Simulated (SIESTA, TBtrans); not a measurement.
# Transport through 1 layer of Rh in Ag(111), on the host's in-plane sites, first of a series, part 2 of 3

Aim: the trend of the conductance over a series that starts from 1 layer of Rh in Ag(111), on the host's in-plane sites. The current runs along the third cell vector; the first and last atoms are layers of the leads.

SIESTA 5.4.2 and TBtrans 5.4.2; PBE, numerical atomic orbitals (DZP), PseudoDojo norm-conserving files converted to PSML; Green functions with half-infinite leads (the session's first sound run).

So far. Step 2 (Bulk run of the lead): SIESTA lists orbital radii in bohr. The longest on the lead's atoms, 6.90 bohr, is 3.65 Å, so two such orbitals overlap up to 7.30 Å; the nearest atoms of layers two apart are 9.73 Å apart. The projectors of the pseudopotentials let the Hamiltonian reach a little farther than the overlap. Step 3 (The junction at zero bias, 15 atoms, case layers 1): This run is periodic; the leads' self-energies come in only at the next step.

## Step 4: Transmission at zero bias, 15 atoms, case layers 1

This step: PBE, numerical atomic orbitals (DZP), PseudoDojo norm-conserving files converted to PSML; Hamiltonian of the periodic cell between leads' self-energies (TBtrans 5.4.2).

With the Hamiltonian fixed, the transmission follows on an energy grid along the real axis; no further self-consistency is needed.

The input, TBT.fdf:

```
TS.Voltage 0 eV
TBT.HS DEV.TSHS
%block TBT.k
  18 0 0 0.0
  0 18 0 0.0
  0 0 1 0.0
%endblock TBT.k
%block TBT.Contour.line
  from -1.02 eV to 1.02 eV
  delta 0.04 eV
  method mid-rule
%endblock TBT.Contour.line
TBT.T.Bulk true
TBT.DOS.Gf true
TBT.T.Eig 0
TBT.Elecs.Eta 0.0001 eV
%include DEV.fdf
```

Run with:

```bash
> OMP_NUM_THREADS=1 mpirun -n 4 tbtrans TBT.fdf > s0.tbt0.out
```

Output:

```text
[set-up: chosen lines alone; mixer, timer, moment and ruler lines and repeats of a warning are left out throughout]
                           *  WELCOME TO TBtrans  *
reinit: Reading from file TBT.fdf
reinit: System Label: DEV
tbt: Number of transport k-points = 164
tbt: Electronic temperature (reference)             =  300.0000 K
tbt: No applied bias
tbt:           >> Electrodes <<
tbt: >> Left
tbt:   Chemical shift                               =    0.000000 eV
tbt:   Electronic temperature                       =  300.000000 K
tbt:   Electrode self-energy imaginary Eta          =  0.1000E-03 eV
tbt: >> Right
tbt:   Chemical shift                               =    0.000000 eV
tbt:   Electronic temperature                       =  300.000000 K
tbt:   Electrode self-energy imaginary Eta          =  0.1000E-03 eV
ts:              >> TBtrans contour <<
 Left principal cell is perfect!
 Right principal cell is perfect!
Region (9): [A]-device
  [ 4 -- 12 ]
  [ 1 -- 3 ]
  [ 4 -- 6 ]
  [ 13 -- 15 ]
  [ 10 -- 12 ]
Region (4): [TRI] device region
tbt: [memory] sum of electrode and sparse: 4.989 MB
tbt: Estimated file size of DEV.TBT.nc: 9.199 MB
[...]
Currents (ensure entire Fermi function window):
Left -> Right, V [V] / I [A]:  0.00000     V /  0.00000     A
Left -> Right, V [V] / P [W]:  0.00000     V /  0.00000     W
```

It took 56 s on 4 MPI ranks of Arm Neoverse V1, shared host; peak memory 0.18 GiB.

Numbers from this step:

```
transmission at the Fermi level : 0.6665
open channels of the lead       : 0.8053
conductance                     : 0.6323 G₀
conductance per area            : 6.57e14 S/m²
```

One spin. Table of transmission by energy, zero at the Fermi level:

| energy (eV) | transmission |
| --- | --- |
| -1.000 | 0.483 |
| -0.880 | 0.498 |
| -0.760 | 0.494 |
| -0.640 | 0.489 |
| -0.520 | 0.472 |
| -0.400 | 0.463 |
| -0.280 | 0.515 |
| -0.160 | 0.544 |
| -0.040 | 0.613 |
| 0.000 | 0.667 |
| 0.040 | 0.639 |
| 0.160 | 0.612 |
| 0.280 | 0.633 |
| 0.400 | 0.614 |
| 0.520 | 0.554 |
| 0.640 | 0.592 |
| 0.760 | 0.619 |
| 0.800 | 0.620 |
| 0.880 | 0.613 |
| 1.000 | 0.598 |

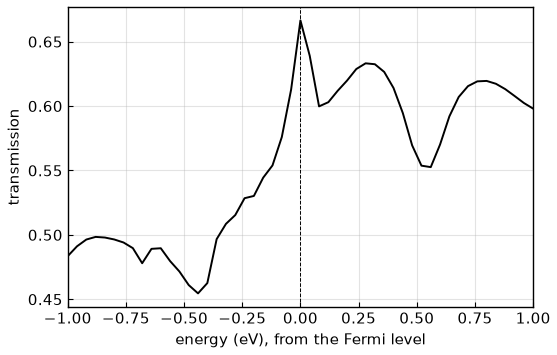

Transmission, plotted against energy.

At the mean Fermi level; k in fractions of b1, b2. Transmission by k, the first 40 of 164 rows:

| k1 | k2 | weight | t |
| --- | --- | --- | --- |
| -0.4444 | 2.16e-17 | 0.006173 | 0.9957 |
| -0.3889 | 2.33e-17 | 0.006173 | 0.9097 |
| -0.3333 | 1.79e-17 | 0.006173 | 0.9598 |
| -0.2778 | 2.32e-17 | 0.006173 | 0.9434 |
| -0.2222 | 1.08e-17 | 0.006173 | 0.8708 |
| -0.1667 | 8.97e-18 | 0.006173 | 0.717 |
| -0.1111 | 5.39e-18 | 0.006173 | 0.4375 |
| -0.05556 | 2.70e-18 | 0.006173 | 3.26e-8 |
| 0 | 0 | 0.003086 | 3.30e-8 |
| 0.5 | -1.28e-17 | 0.003086 | 0.8036 |
| -0.4444 | 0.05556 | 0.006173 | 0.948 |
| -0.3889 | 0.05556 | 0.006173 | 0.9229 |
| -0.3333 | 0.05556 | 0.006173 | 0.9314 |
| -0.2778 | 0.05556 | 0.006173 | 0.944 |
| -0.2222 | 0.05556 | 0.006173 | 0.9888 |
| -0.1667 | 0.05556 | 0.006173 | 0.9876 |
| -0.1111 | 0.05556 | 0.006173 | 0.9918 |
| -0.05556 | 0.05556 | 0.006173 | 0.9492 |
| 0 | 0.05556 | 0.006173 | 3.26e-8 |
| 0.05556 | 0.05556 | 0.006173 | 3.26e-8 |
| 0.1111 | 0.05556 | 0.006173 | 0.9528 |
| 0.1667 | 0.05556 | 0.006173 | 0.9917 |
| 0.2222 | 0.05556 | 0.006173 | 0.9875 |
| 0.2778 | 0.05556 | 0.006173 | 0.9888 |
| 0.3333 | 0.05556 | 0.006173 | 0.9442 |
| 0.3889 | 0.05556 | 0.006173 | 0.9314 |
| 0.4444 | 0.05556 | 0.006173 | 0.9224 |
| 0.5 | 0.05556 | 0.006173 | 0.9479 |
| -0.4444 | 0.1111 | 0.006173 | 1.33e-11 |
| -0.3889 | 0.1111 | 0.006173 | 0.001814 |
| -0.3333 | 0.1111 | 0.006173 | 0.7796 |
| -0.2778 | 0.1111 | 0.006173 | 0.9471 |
| -0.2222 | 0.1111 | 0.006173 | 0.9309 |
| -0.1667 | 0.1111 | 0.006173 | 0.9908 |
| -0.1111 | 0.1111 | 0.006173 | 0.9855 |
| -0.05556 | 0.1111 | 0.006173 | 0.9918 |
| 0 | 0.1111 | 0.006173 | 0.4375 |
| 0.05556 | 0.1111 | 0.006173 | 0.9528 |
| 0.1111 | 0.1111 | 0.006173 | 0.4375 |
| 0.1667 | 0.1111 | 0.006173 | 0.9917 |

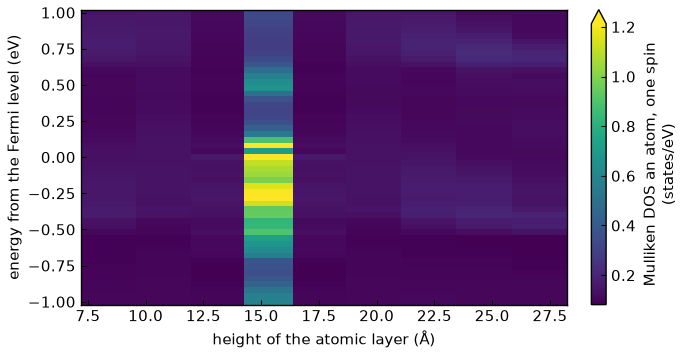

Mulliken DOS an atom, one spin over height of the atomic layer and energy from the Fermi level.

One spin. The open channels of the lead by energy, zero at the Fermi level:

| energy (eV) | open channels of the lead |
| --- | --- |
| -1.000 | 0.670 |
| -0.880 | 0.670 |
| -0.760 | 0.670 |
| -0.640 | 0.670 |
| -0.520 | 0.707 |
| -0.400 | 0.781 |
| -0.280 | 0.818 |
| -0.160 | 0.824 |
| -0.040 | 0.824 |
| 0.000 | 0.805 |
| 0.040 | 0.805 |
| 0.160 | 0.805 |
| 0.280 | 0.805 |
| 0.400 | 0.805 |
| 0.520 | 0.805 |
| 0.640 | 0.842 |
| 0.760 | 0.879 |
| 0.880 | 0.879 |
| 1.000 | 0.879 |

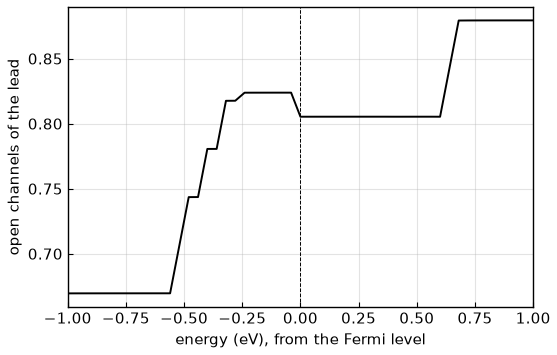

Open channels of the lead, plotted against energy.

The density of states, device has structure finer than the step of the table below, so its rows give means over 0.1 eV, whole bins alone (the curve runs from -1 to 1 eV). Peaks (eV: height): -0.28: 2.40, 0.00: 2.70, 0.08: 2.44, 0.72: 1.53.

One spin; device region. Table of density of states, device by energy, zero at the Fermi level; means over each step:

| energy (eV) | density of states, device (states/eV) |
| --- | --- |
| -0.9 | 1.25 |
| -0.8 | 1.11 |
| -0.7 | 1.21 |
| -0.6 | 1.41 |
| -0.5 | 1.77 |
| -0.4 | 2.09 |
| -0.3 | 2.33 |
| -0.2 | 2.29 |
| -0.1 | 2.14 |
| 0.0 | 2.26 |
| 0.1 | 1.95 |
| 0.2 | 1.34 |
| 0.3 | 1.16 |
| 0.4 | 1.22 |
| 0.5 | 1.46 |
| 0.6 | 1.40 |
| 0.7 | 1.51 |
| 0.8 | 1.47 |
| 0.9 | 1.40 |

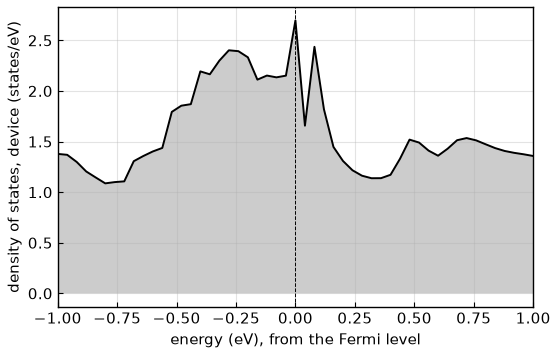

Density of states, device, plotted against energy.

The conductance is 0.632 G0. By hand: With G0 = 2e²/h = 77.48 µS, G = 0.632 × 77.48 µS = 49.0 µS, a resistance of 20.4 kΩ a cell. Per area that is a resistance of 0.00152 Ω µm², or 0.336 fΩ m² once the contact resistance of the lead's 0.8113 channels (thermal mean) is taken off.

## Step 5: The junction at zero bias, 15 atoms, case layers 2

This step: PBE, numerical atomic orbitals (DZP), PseudoDojo norm-conserving files converted to PSML; periodic run of the junction (SIESTA 5.4.2).

System of this step: 2 layers of Rh in Ag(111), on the host's in-plane sites. The cell holds 15 atoms: 13 Ag and 2 Rh. Cell: a = 2.934 Å, b = 2.934 Å, c = 34.915 Å, α = 90.0°, β = 90.0°, γ = 60.0°. Regions: left electrode layer, 3 atoms (3 Ag); scattering region, 9 atoms (7 Ag and 2 Rh); right electrode layer, 3 atoms (3 Ag). The structure's axis is c.

Changed here: layers 2.

The input, DEV.fdf:

```
SystemLabel DEV
NumberOfAtoms 15
NumberOfSpecies 2
%block ChemicalSpeciesLabel
  1 47 Ag
  2 45 Rh
%endblock ChemicalSpeciesLabel
LatticeConstant 1.0 Ang
%block LatticeVectors
  2.934493 0.000000 0.000000
  1.467247 2.541346 0.000000
  0.000000 0.000000 34.914820
%endblock LatticeVectors
AtomicCoordinatesFormat Ang
%block AtomicCoordinatesAndAtomicSpecies
  0.000000 0.000000 1.198002 1
  1.467247 0.847115 3.594005 1
  2.934493 1.694230 5.990009 1
  0.000000 0.000000 8.386013 1
  1.467247 0.847115 10.782016 1
  2.934493 1.694230 13.178020 1
  0.000000 0.000000 15.317715 2
  1.467247 0.847115 17.201102 2
  2.934493 1.694230 19.340797 1
  0.000000 0.000000 21.736801 1
  1.467247 0.847115 24.132804 1
  2.934493 1.694230 26.528808 1
  0.000000 0.000000 28.924811 1
  1.467247 0.847115 31.320815 1
  2.934493 1.694230 33.716819 1
%endblock AtomicCoordinatesAndAtomicSpecies
XC.Functional GGA
XC.Authors PBE
PAO.BasisSize DZP
PAO.EnergyShift 0.01 Ry
PAO.SplitNorm 0.15
Mesh.Cutoff 300 Ry
ElectronicTemperature 300 K
Spin non-polarized
MaxSCFIterations 200
SCF.MustConverge true
SCF.DM.Tolerance 0.0001
SCF.H.Tolerance 0.001 eV
SCF.Mixer.Method Pulay
SCF.Mixer.Weight 0.05
SCF.Mixer.History 10
WriteMullikenPop 1
%block kgrid.MonkhorstPack
  10 0 0 0.0
  0 10 0 0.0
  0 0 2 0.0
%endblock kgrid.MonkhorstPack
%block TS.Elecs
  Left
  Right
%endblock TS.Elecs
%block TS.Elec.Left
  HS ELEC.TSHS
  DM-init bulk
  chemical-potential Left
  semi-inf-direction -A3
  electrode-position 1
  bulk true
  Eta 0.0001 eV
  Out-of-core true
  tbt.Out-of-core false
%endblock TS.Elec.Left
%block TS.Elec.Right
  HS ELEC.TSHS
  DM-init bulk
  chemical-potential Right
  semi-inf-direction +A3
  electrode-position end -1
  bulk true
  Eta 0.0001 eV
  Out-of-core true
  tbt.Out-of-core false
%endblock TS.Elec.Right
%block TS.ChemPots
  Left
  Right
%endblock TS.ChemPots
%block TS.ChemPot.Left
  mu V/2
  contour.eq
    begin
      C-Left
      T-Left
    end
%endblock TS.ChemPot.Left
%block TS.Contour.C-Left
  part circle
  from -110.0 eV + V/2 to -10 kT + V/2
  points 40
  method g-legendre
%endblock TS.Contour.C-Left
%block TS.Contour.T-Left
  part tail
  from prev to inf
  points 10
  method g-fermi
%endblock TS.Contour.T-Left
%block TS.ChemPot.Right
  mu -V/2
  contour.eq
    begin
      C-Right
      T-Right
    end
%endblock TS.ChemPot.Right
%block TS.Contour.C-Right
  part circle
  from -110.0 eV - V/2 to -10 kT - V/2
  points 40
  method g-legendre
%endblock TS.Contour.C-Right
%block TS.Contour.T-Right
  part tail
  from prev to inf
  points 10
  method g-fermi
%endblock TS.Contour.T-Right
TS.Elecs.Neglect.Principal true
TS.Contours.Eq.Pole 2.5 eV
%block TS.Contours.nEq
  neq
%endblock TS.Contours.nEq
%block TS.Contour.nEq.neq
  part line
  from -|V|/2 - 5 kT to |V|/2 + 5 kT
  delta 0.02 eV
  method mid-rule
%endblock TS.Contour.nEq.neq
Diag.ParallelOverK true
SaveElectrostaticPotential true
DM.UseSaveDM true
SolutionMethod diagon
TS.HS.Save true
```

Run with:

```bash
> OMP_NUM_THREADS=1 mpirun -n 4 siesta DEV.fdf > s1.scf0.out
```

Output:

```text
[...]
initatomlists: Number of atoms, orbitals, and projectors:     15   285   270
siesta: k-grid: Number of k-points = 116
Attempting to read DM from file... Failed...
InitMesh: MESH = 30 x 30 x 384 = 345600
[...]
iscf     Eharris(eV)        E_KS(eV)     FreeEng(eV)     dDmax    Ef(eV) dHmax(eV)
[...]
scf:   22   -61202.956669   -61202.956650   -61202.976536  0.000521 -2.297664  0.019113
   scf:   23   -61202.956655   -61202.956655   -61202.976540  0.000260 -2.297873  0.005677
   scf:   24   -61202.956657   -61202.956656   -61202.976541  0.000219 -2.297613  0.004421
   scf:   25   -61202.956658   -61202.956657   -61202.976542  0.000019 -2.297600  0.000958
[...]
SCF Convergence by DM+H criterion
max |DM_out - DM_in|         :     0.0000186109
max |H_out - H_in|      (eV) :     0.0009577352
SCF cycle converged after 25 iterations
siesta:         Total =  -61202.956657
siesta:         Fermi =      -2.297600
Job completed
```

Run time: 97 s. Hardware: 4 MPI ranks; peak memory 0.93 GiB.

Counted from each run's Fermi level, the end layer's on-site energies lie 0.012 eV from those of the bulk electrode, a small step on average.

## Step 6: T(E) at 0 V, 15 atoms, case layers 2

This step: PBE, numerical atomic orbitals (DZP), PseudoDojo norm-conserving files converted to PSML; Hamiltonian of the periodic cell between leads' self-energies (TBtrans 5.4.2).

TBT.fdf is that of step 4.

Run with:

```bash
> OMP_NUM_THREADS=1 mpirun -n 4 tbtrans TBT.fdf > s1.tbt0.out
```

Output:

```text
[set-up: chosen lines alone; mixer, timer, moment and ruler lines and repeats of a warning are left out throughout]
                           *  WELCOME TO TBtrans  *
reinit: Reading from file TBT.fdf
reinit: System Label: DEV
tbt: Number of transport k-points = 164
tbt: Electronic temperature (reference)             =  300.0000 K
tbt: No applied bias
tbt:           >> Electrodes <<
tbt: >> Left
tbt:   Chemical shift                               =    0.000000 eV
tbt:   Electronic temperature                       =  300.000000 K
[...]
tbt:   Electronic temperature                       =  300.000000 K
tbt:   Electrode self-energy imaginary Eta          =  0.1000E-03 eV
ts:              >> TBtrans contour <<
 Left principal cell is perfect!
 Right principal cell is perfect!
Region (9): [A]-device
  [ 4 -- 12 ]
  [ 1 -- 3 ]
  [ 4 -- 6 ]
  [ 13 -- 15 ]
  [ 10 -- 12 ]
Region (4): [TRI] device region
tbt: [memory] sum of electrode and sparse: 5.071 MB
tbt: Estimated file size of DEV.TBT.nc: 9.199 MB
[...]
Currents (ensure entire Fermi function window):
Left -> Right, V [V] / I [A]:  0.00000     V /  0.00000     A
Left -> Right, V [V] / P [W]:  0.00000     V /  0.00000     W
```

It took 55 s on 4 MPI ranks; peak memory 0.19 GiB.

One spin. Table of transmission by energy, zero at the Fermi level:

| energy (eV) | transmission |
| --- | --- |
| -1.000 | 0.489 |
| -0.880 | 0.563 |
| -0.760 | 0.570 |
| -0.720 | 0.577 |
| -0.640 | 0.560 |
| -0.520 | 0.547 |
| -0.400 | 0.540 |
| -0.280 | 0.556 |
| -0.160 | 0.575 |
| -0.120 | 0.576 |
| -0.040 | 0.537 |
| 0.000 | 0.531 |
| 0.040 | 0.537 |
| 0.160 | 0.411 |
| 0.280 | 0.348 |
| 0.400 | 0.330 |
| 0.520 | 0.457 |
| 0.640 | 0.551 |
| 0.760 | 0.600 |
| 0.880 | 0.618 |
| 1.000 | 0.635 |

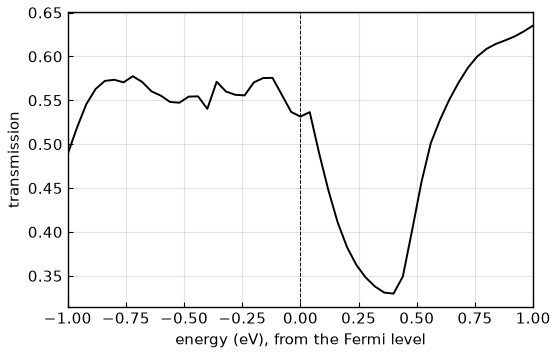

Transmission against energy.

The conductance is 0.531 G0, 16 % under that of the case layers 1. Per area that is a resistance of 0.00181 Ω µm², or 0.625 fΩ m² once the contact resistance of the lead's 0.8113 channels (thermal mean) is taken off.

## Step 7: The junction at zero bias, 15 atoms, case layers 3

This step: PBE, numerical atomic orbitals (DZP), PseudoDojo norm-conserving files converted to PSML; periodic run of the junction (SIESTA 5.4.2).

System of this step: 3 layers of Rh in Ag(111), on the host's in-plane sites. The cell holds 15 atoms: 12 Ag and 3 Rh. Its edges and angles: a = 2.934 Å, b = 2.934 Å, c = 34.402 Å, α = 90.0°, β = 90.0°, γ = 60.0°. Regions: left electrode layer, 3 atoms (3 Ag); scattering region, 9 atoms (6 Ag and 3 Rh); right electrode layer, 3 atoms (3 Ag). The structure's axis is c.

Changed here: layers 3.

DEV.fdf, as its differences from that of step 5:

```diff
@@ -11,3 +11,3 @@
   1.467247 2.541346 0.000000
-  0.000000 0.000000 34.914820
+  0.000000 0.000000 34.402204
 %endblock LatticeVectors
@@ -23,9 +23,9 @@
   1.467247 0.847115 17.201102 2
-  2.934493 1.694230 19.340797 1
-  0.000000 0.000000 21.736801 1
-  1.467247 0.847115 24.132804 1
-  2.934493 1.694230 26.528808 1
-  0.000000 0.000000 28.924811 1
-  1.467247 0.847115 31.320815 1
-  2.934493 1.694230 33.716819 1
+  2.934493 1.694230 19.084488 2
+  0.000000 0.000000 21.224184 1
+  1.467247 0.847115 23.620187 1
+  2.934493 1.694230 26.016191 1
+  0.000000 0.000000 28.412194 1
+  1.467247 0.847115 30.808198 1
+  2.934493 1.694230 33.204202 1
 %endblock AtomicCoordinatesAndAtomicSpecies
```

Run with:

```bash
> OMP_NUM_THREADS=1 mpirun -n 4 siesta DEV.fdf > s2.scf0.out
```

Output:

```text
[...]
initatomlists: Number of atoms, orbitals, and projectors:     15   285   270
siesta: k-grid: Number of k-points = 116
Attempting to read DM from file... Failed...
InitMesh: MESH = 30 x 30 x 360 = 324000
[...]
iscf     Eharris(eV)        E_KS(eV)     FreeEng(eV)     dDmax    Ef(eV) dHmax(eV)
[...]
scf:   26   -60175.929627   -60175.929625   -60175.959613  0.000042 -2.358876  0.001743
   scf:   27   -60175.929628   -60175.929627   -60175.959613  0.000137 -2.359119  0.002993
   scf:   28   -60175.929629   -60175.929628   -60175.959614  0.000044 -2.359051  0.001102
   scf:   29   -60175.929636   -60175.929632   -60175.959614  0.000093 -2.359004  0.000585
[...]
SCF Convergence by DM+H criterion
max |DM_out - DM_in|         :     0.0000930487
max |H_out - H_in|      (eV) :     0.0005849932
SCF cycle converged after 29 iterations
siesta:         Total =  -60175.929632
siesta:         Fermi =      -2.359004
Job completed
```

It took 1.9 min on 4 MPI ranks; peak memory 0.92 GiB.

Counted from each run's Fermi level, the end layer's on-site energies lie 0.0083 eV from those of the bulk electrode, a small step on average. The largest force on an atom between the electrode layers is 1.4 eV/Å, so this geometry lies well off its minimum at this level.

## Step 8: T(E) at 0 V, 15 atoms, case layers 3

This step: PBE, numerical atomic orbitals (DZP), PseudoDojo norm-conserving files converted to PSML; Hamiltonian of the periodic cell between leads' self-energies (TBtrans 5.4.2).

TBT.fdf is that of step 6.

Run with:

```bash
> OMP_NUM_THREADS=1 mpirun -n 4 tbtrans TBT.fdf > s2.tbt0.out
```

Output:

```text
[set-up: chosen lines alone; mixer, timer, moment and ruler lines and repeats of a warning are left out throughout]
                           *  WELCOME TO TBtrans  *
reinit: Reading from file TBT.fdf
reinit: System Label: DEV
tbt: Number of transport k-points = 164
tbt: Electronic temperature (reference)             =  300.0000 K
tbt: No applied bias
tbt:           >> Electrodes <<
tbt: >> Left
tbt:   Chemical shift                               =    0.000000 eV
tbt:   Electronic temperature                       =  300.000000 K
[...]
tbt:   Electronic temperature                       =  300.000000 K
tbt:   Electrode self-energy imaginary Eta          =  0.1000E-03 eV
ts:              >> TBtrans contour <<
 Left principal cell is perfect!
 Right principal cell is perfect!
Region (9): [A]-device
  [ 4 -- 12 ]
  [ 1 -- 3 ]
  [ 4 -- 6 ]
  [ 13 -- 15 ]
  [ 10 -- 12 ]
Region (4): [TRI] device region
tbt: [memory] sum of electrode and sparse: 5.140 MB
tbt: Estimated file size of DEV.TBT.nc: 9.199 MB
[...]
Currents (ensure entire Fermi function window):
Left -> Right, V [V] / I [A]:  0.00000     V /  0.00000     A
Left -> Right, V [V] / P [W]:  0.00000     V /  0.00000     W
```

It took 56 s on 4 MPI ranks; peak memory 0.22 GiB.

One spin. Table of transmission by energy, zero at the Fermi level:

| energy (eV) | transmission |
| --- | --- |
| -1.000 | 0.459 |
| -0.960 | 0.480 |
| -0.880 | 0.454 |
| -0.760 | 0.450 |
| -0.640 | 0.440 |
| -0.520 | 0.455 |
| -0.480 | 0.485 |
| -0.400 | 0.460 |
| -0.280 | 0.556 |
| -0.160 | 0.615 |
| -0.040 | 0.678 |
| 0.000 | 0.661 |
| 0.040 | 0.662 |
| 0.160 | 0.599 |
| 0.280 | 0.583 |
| 0.400 | 0.656 |
| 0.520 | 0.551 |
| 0.640 | 0.516 |
| 0.720 | 0.560 |
| 0.760 | 0.553 |
| 0.880 | 0.526 |
| 1.000 | 0.553 |

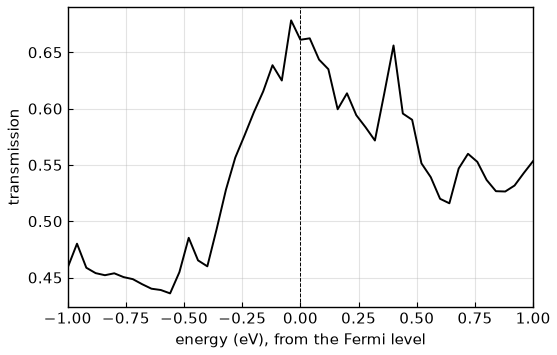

Transmission, plotted against energy.

The conductance is 0.660 G0, 4.4 % over that of the case layers 1. Per area that is a resistance of 0.00146 Ω µm², or 0.272 fΩ m² once the contact resistance of the lead's 0.8113 channels (thermal mean) is taken off.

## Step 9: The junction at zero bias, 18 atoms, case layers 4

This step: PBE, numerical atomic orbitals (DZP), PseudoDojo norm-conserving files converted to PSML; periodic run of the junction (SIESTA 5.4.2).

System of this step: 4 layers of Rh in Ag(111), on the host's in-plane sites. The cell holds 18 atoms: 14 Ag and 4 Rh. Cell: a = 2.934 Å, b = 2.934 Å, c = 41.078 Å, α = 90.0°, β = 90.0°, γ = 60.0°. Regions: left electrode layer, 3 atoms (3 Ag); scattering region, 12 atoms (8 Ag and 4 Rh); right electrode layer, 3 atoms (3 Ag). The structure's axis is c.

Changed here: layers 4.

DEV.fdf, as its differences from that of step 7:

```diff
@@ -1,3 +1,3 @@
 SystemLabel DEV
-NumberOfAtoms 15
+NumberOfAtoms 18
 NumberOfSpecies 2
@@ -11,3 +11,3 @@
   1.467247 2.541346 0.000000
-  0.000000 0.000000 34.402204
+  0.000000 0.000000 41.077597
 %endblock LatticeVectors
@@ -24,8 +24,11 @@
   2.934493 1.694230 19.084488 2
-  0.000000 0.000000 21.224184 1
-  1.467247 0.847115 23.620187 1
-  2.934493 1.694230 26.016191 1
-  0.000000 0.000000 28.412194 1
-  1.467247 0.847115 30.808198 1
-  2.934493 1.694230 33.204202 1
+  0.000000 0.000000 20.967875 2
+  1.467247 0.847115 23.107570 1
+  2.934493 1.694230 25.503574 1
+  0.000000 0.000000 27.899578 1
+  1.467247 0.847115 30.295581 1
+  2.934493 1.694230 32.691585 1
+  0.000000 0.000000 35.087588 1
+  1.467247 0.847115 37.483592 1
+  2.934493 1.694230 39.879596 1
 %endblock AtomicCoordinatesAndAtomicSpecies
```

Run with:

```bash
> OMP_NUM_THREADS=1 mpirun -n 4 siesta DEV.fdf > s3.scf0.out
```

Output:

```text
[...]
initatomlists: Number of atoms, orbitals, and projectors:     18   342   324
siesta: k-grid: Number of k-points = 116
Attempting to read DM from file... Failed...
InitMesh: MESH = 30 x 30 x 432 = 388800
[...]
iscf     Eharris(eV)        E_KS(eV)     FreeEng(eV)     dDmax    Ef(eV) dHmax(eV)
[...]
scf:   26   -71800.252676   -71800.252672   -71800.282053  0.000057 -2.390082  0.004409
   scf:   27   -71800.252677   -71800.252675   -71800.282054  0.000061 -2.390162  0.003439
   scf:   28   -71800.252681   -71800.252678   -71800.282055  0.000078 -2.390232  0.001817
   scf:   29   -71800.252681   -71800.252680   -71800.282055  0.000045 -2.390278  0.000925
[...]
SCF Convergence by DM+H criterion
max |DM_out - DM_in|         :     0.0000445639
max |H_out - H_in|      (eV) :     0.0009247570
SCF cycle converged after 29 iterations
siesta:         Total =  -71800.252680
siesta:         Fermi =      -2.390278
Job completed
```

Elapsed: 3 min, on 4 MPI ranks; peak memory 0.99 GiB.

Counted from each run's Fermi level, the end layer's on-site energies lie 0.018 eV from those of the bulk electrode, a small step on average. The largest force on an atom between the electrode layers is 1.5 eV/Å, so this geometry lies well off its minimum at this level.

[end of part 2 of 3]

[Logs are printed without paths, hosts, clocks, repeated set-up lines and the standing remarks that a program may print on its own settings, such as how far it seeks lower states.]

[Hosts, paths, dates, database ids (printed as entryN), source tags and the programs' standing remarks are cut or masked in the printed files.]

[The hand estimate by Mott's formula is printed only where it lies within 25 % of the full integral.]
